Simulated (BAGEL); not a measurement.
**CH8AlN (SMILES [CH3][AlH2-][NH3+]): HF/STO-3G (density fitting with qzvpp-jkfit)**

What is the vertical ionisation energy of CH8AlN at HF/STO-3G (density fitting with qzvpp-jkfit)? 

The calculation is run with BAGEL 1.2.2.

20 further runs of the same task are left out: 20 set aside as unsound or not needed.

### 1 Starting point

CH8AlN: 11 atoms, total charge 0, spin state singlet. SMILES: `[CH3][AlH2-][NH3+]`. The shape comes from GFN2-xTB, which is rough for such elements, and wasn't checked as a minimum.

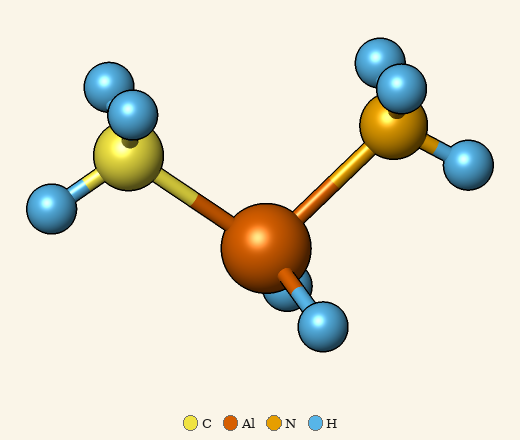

Viewed from a chosen angle; carbon yellow, aluminium orange, nitrogen amber, hydrogen blue.

### 2 A single-point energy at HF/STO-3G (density fitting with qzvpp-jkfit)

input.json reads:

```json
{ "bagel" : [

{
  "title" : "molecule",
  "basis" : "sto-3g",
  "df_basis" : "qzvpp-jkfit",
  "angstrom" : "true",
  "geometry" : [
    { "atom" : "C", "xyz" : [   -1.346560,    0.964680,   -0.162450 ] },
    { "atom" : "Al", "xyz" : [   -0.405950,   -0.797600,   -0.264060 ] },
    { "atom" : "N", "xyz" : [    1.513040,   -0.283260,    0.338020 ] },
    { "atom" : "H", "xyz" : [   -2.397830,    0.868970,   -0.459310 ] },
    { "atom" : "H", "xyz" : [   -0.931250,    1.737890,   -0.821330 ] },
    { "atom" : "H", "xyz" : [   -1.370800,    1.405400,    0.842360 ] },
    { "atom" : "H", "xyz" : [    0.024950,   -1.380580,   -1.653690 ] },
    { "atom" : "H", "xyz" : [   -0.626530,   -1.871150,    0.856530 ] },
    { "atom" : "H", "xyz" : [    1.944050,    0.394950,   -0.284290 ] },
    { "atom" : "H", "xyz" : [    2.074570,   -1.130030,    0.325050 ] },
    { "atom" : "H", "xyz" : [    1.522310,    0.090720,    1.283160 ] }
  ]
},
{
  "title" : "hf"
},
{
  "title" : "print",
  "file" : "orbitals.molden",
  "orbitals" : "true"
}

]}
```

Command:

```bash
$ BAGEL_NUM_THREADS=1 BAGEL input.json > input.out
```

Standard output:

```text
* using 1 threads per process

  ===============================================================
  ===============================================================

  *** Geometry ***

  { "atom" : "C", "xyz" : [     -2.544630,      1.822981,     -0.306986 ] },
  { "atom" : "Al", "xyz" : [     -0.767134,     -1.507246,     -0.499001 ] },
  { "atom" : "N", "xyz" : [      2.859231,     -0.535284,      0.638765 ] },
  { "atom" : "H", "xyz" : [     -4.531242,      1.642115,     -0.867970 ] },
  { "atom" : "H", "xyz" : [     -1.759807,      3.284136,     -1.552089 ] },
  { "atom" : "H", "xyz" : [     -2.590437,      2.655821,      1.591830 ] },
  { "atom" : "H", "xyz" : [      0.047149,     -2.608918,     -3.125021 ] },
  { "atom" : "H", "xyz" : [     -1.183970,     -3.535961,      1.618607 ] },
  { "atom" : "H", "xyz" : [      3.673722,      0.746347,     -0.537230 ] },
  { "atom" : "H", "xyz" : [      3.920369,     -2.135447,      0.614255 ] },
  { "atom" : "H", "xyz" : [      2.876749,      0.171436,      2.424821 ] },

  Number of auxiliary basis functions:      424

  Since a DF basis is specified, we compute 2- and 3-index integrals:
    o Being stored without compression. Storage requirement is 0.002 GB

  Number of basis functions:       27
  Number of electrons      :       34

    * METHOD: MOLECULE                             0.13

  *** RHF ***

  === Nuclear Repulsion ===
   110.7446774942

      * DIIS with orbital gradients will be used.

  === RHF iteration (sto-3g) ===
      0       -334.80532554          0.00915568           0.01
      1       -334.83433681          0.00230026           0.01
      2       -334.83644814          0.00046418           0.01
      3       -334.83651723          0.00006782           0.01
      4       -334.83651884          0.00001392           0.01
      5       -334.83651894          0.00000199           0.01
      6       -334.83651894          0.00000031           0.01
      7       -334.83651894          0.00000004           0.01
      8       -334.83651894          0.00000001           0.01
    * SCF iteration converged.

    * Permanent dipole moment:
           (   -1.871950,    -0.375242,    -0.564961) a.u.

    * METHOD: HF                                   0.17

    * METHOD: PRINT                                0.00

  ===============================================================
```

It took 0.42 s on 1 thread of Arm Neoverse V1, shared host.

### 3 The doublet cation, same level

input.json: that of step 2 with these lines changed.

```diff
@@ -6,3 +6,3 @@
   "df_basis" : "qzvpp-jkfit",
-  "angstrom" : "true",
+  "angstrom" : true,
   "geometry" : [
@@ -21,10 +21,4 @@
 },
-{
-  "title" : "hf"
-},
-{
-  "title" : "print",
-  "file" : "orbitals.molden",
-  "orbitals" : "true"
-}
+{ "title" : "uhf", "charge" : 1, "nopen" : 1 },
+{ "title" : "print", "file" : "orbitals.molden", "orbitals" : true }
```

Command:

```bash
$ BAGEL_NUM_THREADS=1 BAGEL input.json > input.out
```

Standard output:

```text
* using 1 threads per process

  ===============================================================
  ===============================================================

  *** Geometry ***

  { "atom" : "C", "xyz" : [     -2.544630,      1.822981,     -0.306986 ] },
  { "atom" : "Al", "xyz" : [     -0.767134,     -1.507246,     -0.499001 ] },
  { "atom" : "N", "xyz" : [      2.859231,     -0.535284,      0.638765 ] },
  { "atom" : "H", "xyz" : [     -4.531242,      1.642115,     -0.867970 ] },
  { "atom" : "H", "xyz" : [     -1.759807,      3.284136,     -1.552089 ] },
  { "atom" : "H", "xyz" : [     -2.590437,      2.655821,      1.591830 ] },
  { "atom" : "H", "xyz" : [      0.047149,     -2.608918,     -3.125021 ] },
  { "atom" : "H", "xyz" : [     -1.183970,     -3.535961,      1.618607 ] },
  { "atom" : "H", "xyz" : [      3.673722,      0.746347,     -0.537230 ] },
  { "atom" : "H", "xyz" : [      3.920369,     -2.135447,      0.614255 ] },
  { "atom" : "H", "xyz" : [      2.876749,      0.171436,      2.424821 ] },

  Number of auxiliary basis functions:      424

  Since a DF basis is specified, we compute 2- and 3-index integrals:
    o Being stored without compression. Storage requirement is 0.002 GB

  Number of basis functions:       27
  Number of electrons      :       34

    * METHOD: MOLECULE                             0.13

  *** Open-shell HF ***

  === Nuclear Repulsion ===
   110.7446774942

      * DIIS with orbital gradients will be used.

  === UHF iteration (sto-3g) ===
      0       -334.53299974          0.02521332           0.02
      1       -334.58579318          0.00716864           0.02
      2       -334.59089479          0.00247458           0.02
      3       -334.59185086          0.00116104           0.02
      4       -334.59222010          0.00029597           0.02
      5       -334.59227882          0.00007155           0.02
      6       -334.59228722          0.00002167           0.02
      7       -334.59228887          0.00001072           0.02
      8       -334.59228930          0.00000653           0.02
      9       -334.59228949          0.00000334           0.02
     10       -334.59228951          0.00000176           0.02
     11       -334.59228952          0.00000094           0.02
     12       -334.59228953          0.00000052           0.02
     13       -334.59228953          0.00000041           0.02
     14       -334.59228953          0.00000035           0.02
     15       -334.59228953          0.00000025           0.02
     16       -334.59228953          0.00000013           0.02
     17       -334.59228953          0.00000009           0.02
     18       -334.59228953          0.00000006           0.02
     19       -334.59228953          0.00000003           0.02
     20       -334.59228953          0.00000001           0.02
     21       -334.59228953          0.00000001           0.02
    * SCF iteration converged.

    * S^2 (UHF) is 0.7636

    * Permanent dipole moment:
           (   -0.388221,    -1.035518,    -0.307041) a.u.

    * METHOD: UHF                                  0.56

    * METHOD: PRINT                                0.00

  ===============================================================
```

It took 0.83 s on 1 thread of Arm Neoverse V1, shared host.

### 4 Results

At HF/STO-3G (density fitting with qzvpp-jkfit):

| quantity | value |
| --- | --- |
| singlet CH8AlN: total energy | -334.83652 Eh |
| singlet CH8AlN: dipole moment | 5.06 D |
| singlet CH8AlN: HOMO energy | -7.83 eV |
| singlet CH8AlN: LUMO energy | 13.49 eV |
| singlet CH8AlN: HOMO–LUMO gap | 21.32 eV |
| doublet cation: total energy | -334.59229 Eh |
| doublet cation: ⟨S²⟩ | 0.764 |
| vertical ionisation energy (to the doublet cation) | 6.646 eV |

What this shows: Removing an electron at fixed nuclei costs 6.65 eV (641 kJ/mol). The negative HOMO energy of the first species, 7.83 eV, lies 1.19 eV above that difference. In a minimal basis such a difference can be off by several eV, whatever the method.
